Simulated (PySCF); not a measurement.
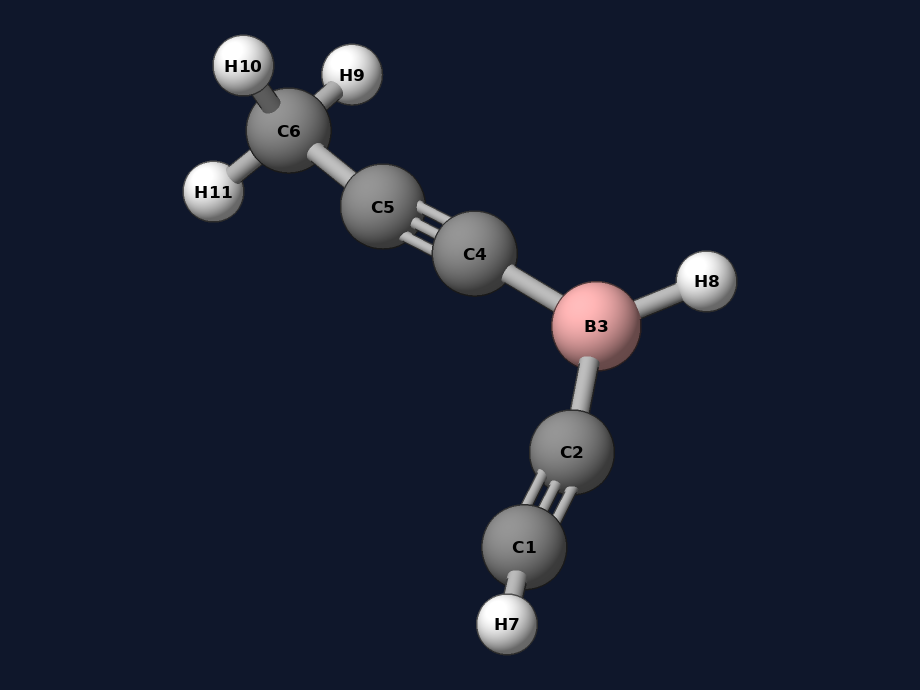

The questions are on isotropic NMR shieldings of the C atoms. Geometry: a frame of a GFN2-xTB molecular-dynamics simulation, not a minimum. Method: GIAO PBE0/pcSseg-1 NMR shielding, non-relativistic, gas phase (PySCF 2.14.0).

**Which C atom is the most shielded (lowest chemical shift)?**

C6 (185.2 ppm).

**Which C atom is the least shielded (highest chemical shift)?**

C5 (42.7 ppm).

**How wide is the range of C shifts?**

142.5 ppm.

List the isotropic NMR shieldings of the C atoms.

```csv
atom,σ (ppm)
C1,55.1
C2,80.0
C4,83.4
C5,42.7
C6,185.2
```

Time and hardware: the PBE0/pcSseg-1 NMR shielding run behind this (11 atoms in its input) took 25 s on one thread (processor not recorded).
